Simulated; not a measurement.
# Band gap in an electric field: ScCl₃ bilayer, AB

Runs of a ScCl₃ bilayer, AB, by r²SCAN; each point is a run of its own.

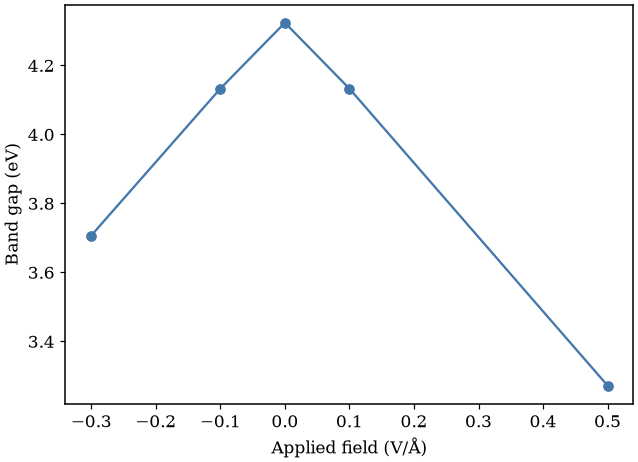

Without a field the gap is 4.32 eV; at 0.5 V/Å it is 3.27 eV.

| Applied field (V/Å) | Band gap (eV) |
| --- | --- |
| −0.3 | 3.71 |
| −0.1 | 4.13 |
| 0 | 4.32 |
| 0.1 | 4.13 |
| 0.5 | 3.27 |

Unless a measurement is named, the values are calculated.

Measured cost of this study's runs, whether or not they are used above (r2SCAN-D4, ScCl3, 16 atoms, k-mesh 12×12×1, cutoff 500 eV), all on 4 threads of Arm Neoverse V1, shared host:

| run | runs | wall time |
| --- | --- | --- |
| SCF, bands and DOS | 2 | 4.4 to 4.6 min each |
| SCF and bands | 3 | 3.7 to 4 min each |
